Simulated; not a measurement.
A series of calculations on C3H4BrNO

## 1. Relaxation

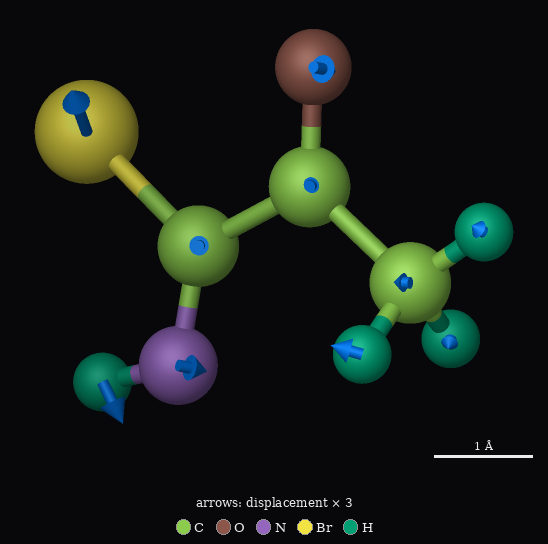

A relaxation of C3H4BrNO. The starting structure is drawn; blue arrows show the displacements, 3 times their true length. The two geometries are superimposed by the best rigid fit.

A ball-and-stick model, seen at a tilt.

The run was meant to prepare an end point of a later path (torsion) calculation, from a guessed geometry; whether the relaxed structure still is that end point isn't judged here.

Method: RKS B3LYP-D4/def2-SVP. Settings: no spin polarisation; force threshold 0.015 eV/Å; at most 40 steps.

**Which element moves most?**

Bromine: up to 0.27 Å, against 0.16 Å for hydrogen.

**Describe the change and its energy.**

Over 9 accepted moves (10 points after the start) the energy falls by 7.02 kcal/mol. Largest force component: 2.4 eV/Å at the start, 0.014 eV/Å at the end. The line search rejected the trial step at point 9 of the run, counted from 0. The Br atom moves most after the best rigid fit: 0.27 Å. By element the largest moves are Br 0.27 Å, H 0.16 Å, O 0.14 Å, N 0.12 Å, C 0.07 Å. Among the contacts that change: C–H 1.044 → 1.097 Å, C–C 1.544 → 1.508 Å, C–O 1.238 → 1.204 Å, C–H 1.076 → 1.100 Å. Among the angles between lasting bonds that change: N–C–Br 115.8° → 125.1°, C–C–Br 118.9° → 113.8°, C–C–N 125.0° → 121.2°.

## 2. Relaxation

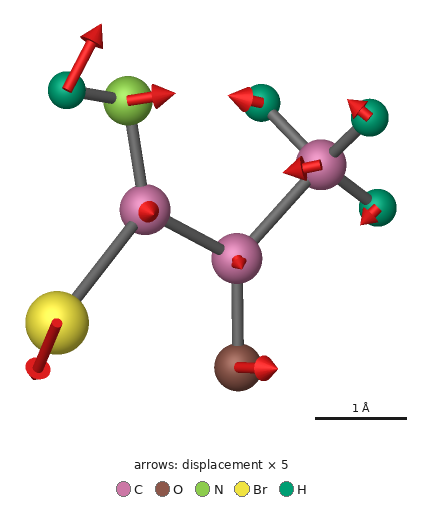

A relaxation of C$_{3}$H$_{4}$BrNO. The starting structure is drawn; red arrows show the displacements, 5 times their true length. The two geometries are superimposed by the best rigid fit.

A ball-and-stick model, seen from a free direction.

The run was meant to prepare an end point of a later path (torsion) calculation, from a guessed geometry; whether the relaxed structure still is that end point isn't judged here.

Theory: RKS B3LYP-D4/def2-SVP.

Input
```yaml
crystal:
  periodic: [false, false, false]
  atoms:
    - { symbol: C, position_ang: [0.717, -0.8942, 0.9827] }
    - { symbol: C, position_ang: [-0.1763, -0.7352, -0.2668] }
    - { symbol: O, position_ang: [0.18125, -0.12598, -1.28319] }
    - { symbol: C, position_ang: [-1.57465, -1.29783, -0.16815] }
    - { symbol: "N", position_ang: [-2.07309, -1.79557, 0.85662] }
    - { symbol: Br, position_ang: [-2.64437, -1.45166, -1.7922] }
    - { symbol: H, position_ang: [0.8232, -1.9036, 1.2275] }
    - { symbol: H, position_ang: [0.2103, -0.3347, 1.801] }
    - { symbol: H, position_ang: [1.6579, -0.394, 0.8368] }
    - { symbol: H, position_ang: [-2.99494, -2.1784, 0.65984] }
basis:
  gaussian: { orbitals: def2-SVP }
hamiltonian:
  xc: b3lyp
  dispersion: d4
relax:
  f_tol: 0.015
  max_steps: 40
```

Launched with:
```bash
dft run input.yaml --threads 2 --pin off --max-ram 3072MiB --backend cpu --events-out ev --progress --plain --runs-dir out
```

### Describe the change and its energy.

Br6 moves most after the best rigid fit: 0.24 Å. Largest moves by element: Br 0.24 Å, H 0.17 Å, O 0.14 Å, N 0.11 Å, C 0.09 Å. Some distances before and after: C1–H7 1.044 → 1.101 Å, C1–C2 1.544 → 1.508 Å, C2–O3 1.238 → 1.204 Å, C2–C4 1.511 → 1.534 Å. Among the angles between lasting bonds that change: N5–C4–Br6 115.8° → 125.1°, H8–C1–H9 105.3° → 110.7°, C2–C4–Br6 118.9° → 113.7°. The energy falls by 31.5 kJ/mol in 11 accepted moves (12 points after the start). Largest force component: 2.3 eV/Å at the start, 0.0069 eV/Å at the end. The line search rejected the trial step at point 9 of the run, counted from 0. The forces were under the threshold at step 7 (counted from 0), but the run went on from there. Cost: 100 s on 2 threads of Arm Neoverse N1 (shared host), peak memory 0.32 GiB.

## 3. Path

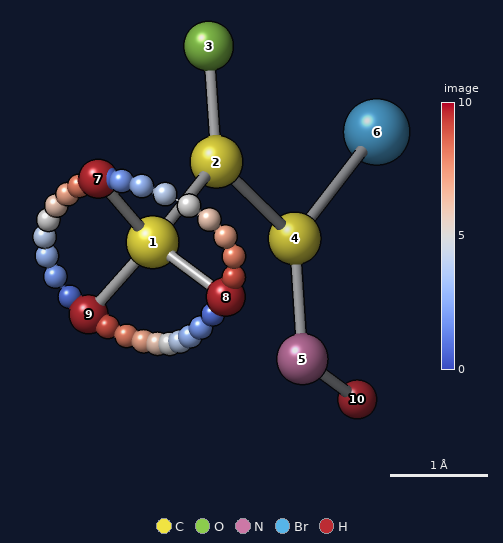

NEB run on C3H4BrNO. Images are numbered from 0 (start) to 10 (end). The start is drawn whole; smaller spheres mark the moving atoms (H) in the later images, joined by lines and coloured by the number of the image. Style: ball-and-stick. Shown from a free direction.

Computed with an electronic-structure code, RKS B3LYP-D4/def2-SVP. Set-up: 9 movable images; climbing image; force threshold 0.05 eV/Å; iteration limit 28; starting path through a guess of the saddle point.

Q: What moves, how far, and at what cost in energy?

A: The motion is a rotation about the C1–C2 bond by about 120°. No bond forms or breaks between the ends. Bond angles that change up to the highest image, for instance: H8–C1–H9 106.3° → 110.3°, H7–C1–H9 110.7° → 106.9°. The two ends have the same energy, and the highest point, image 5, lies 0.041 eV above the start. The band converged in 9 iterations. The largest component of the band force went from 5.9 to 0.042 eV/Å. The climbing image converged on the top of the path. Its vibrational analysis gives one imaginary mode (126i cm⁻¹), as a transition state must have.
